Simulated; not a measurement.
CO: molecular dynamics (part 4 of 4)

CO (disordered cell, 16 atoms in the cell); DFT PBE-D3(BJ), scalar-relativistic, plane waves, PAW, no spin polarisation; cutoff 420 eV, 1×1×1 k-mesh, Fermi–Dirac smearing of 0.05 eV. It belongs to a series of runs on one base structure; here: dynamics from the last frame of the run before.

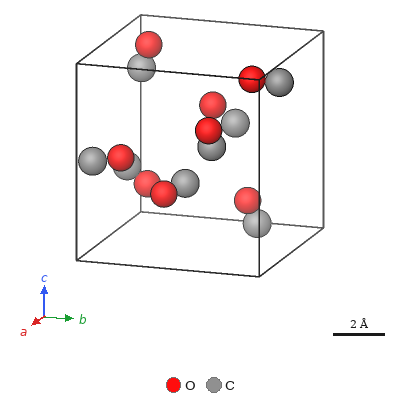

The geometry at step 58 of the log (spheres-only view of the cell of the calculation, seen slightly off an axis).

## Input
```yaml
crystal:
  lattice:
    - [7.741753, 0.0, 0.0]
    - [0.0, 7.741753, 0.0]
    - [0.0, 0.0, 7.741753]
  atoms:
    - { symbol: O, position: [0.17506638, 0.11486655, 0.2296918] }
    - { symbol: C, position: [0.2634603, 0.03490522, 0.32061792] }
    - { symbol: O, position: [0.13660847, 1.06676296, 0.93287812] }
    - { symbol: C, position: [0.10250376, 1.09226762, 0.80055819] }
    - { symbol: O, position: [0.70558378, 0.85675302, -0.0048196] }
    - { symbol: C, position: [0.74337338, 0.99382306, -0.06505787] }
    - { symbol: O, position: [0.08363067, 0.5964558, 0.13563186] }
    - { symbol: C, position: [0.01482868, 0.70048367, 0.05349007] }
    - { symbol: O, position: [0.63864747, 0.46847574, 0.22889483] }
    - { symbol: C, position: [0.52973346, 0.44466952, 0.31441431] }
    - { symbol: O, position: [0.65708608, 0.10355051, 0.51428981] }
    - { symbol: C, position: [0.71037721, 0.05056032, 0.39308573] }
    - { symbol: O, position: [0.78748772, 0.65015877, 0.62151676] }
    - { symbol: C, position: [0.64292766, 0.65665647, 0.58310692] }
    - { symbol: O, position: [0.23467861, 0.46165263, 0.68837255] }
    - { symbol: C, position: [0.16589123, 0.53778428, 0.5868897] }
basis:
  ecutwfc: 420.0
kpoints:
  mp_grid: { grid: [1, 1, 1] }
hamiltonian:
  xc: pbe
  dispersion: d3bj
scf:
  occupations: { method: fermi_dirac, width: 0.05 }
  lower_state_search: "off"
md:
  timestep: 1
  n_steps: 400
  ensemble: npt_langevin
  temperature: 1500.0
  initial_velocities: maxwell_boltzmann
  seed: 297684
  friction: 0.05
  pressure: 0.0
  fix_cell: [angles]
```

Launch command:
```bash
dft run input.yaml --threads 1 --pin off --max-ram 3072MiB --backend cpu --events-out ev --progress --plain --runs-dir out
```

## Results in brief

```json
{"quantity": "outcome", "value": "finished"}
{"quantity": "mean temperature over the second half", "value": "1510 K"}
{"quantity": "trajectory", "value": "400 steps, 400 fs"}
{"quantity": "ensemble", "value": "npt_langevin"}
{"quantity": "temperature in the input", "value": "1500.0 K"}
{"quantity": "time step", "value": "1 fs"}
{"quantity": "electrons treated", "value": "80"}
{"quantity": "potential energy (free energy of the electrons) (last step)", "value": "−6532.3726 eV"}
{"quantity": "Fermi energy (last step)", "value": "−3.259 eV"}
{"quantity": "pressure (without the kinetic term) (last step)", "value": "−2.10 GPa"}
{"quantity": "largest force (length of the vector) (last step)", "value": "5.992 eV/Å"}
{"quantity": "hardware", "value": "1 thread of AMD EPYC (Zen 5), 16 GiB of memory available, shared host"}
{"quantity": "wall time", "value": "9 min"}
{"quantity": "peak memory", "value": "0.63 GiB"}
```

## Remarks

The k-point mesh may be coarse for a cell of this size, so the results may not be converged. So short a trajectory is not equilibrated. The logged temperature at the start can lie below the typed one, since it is counted over all degrees of freedom.
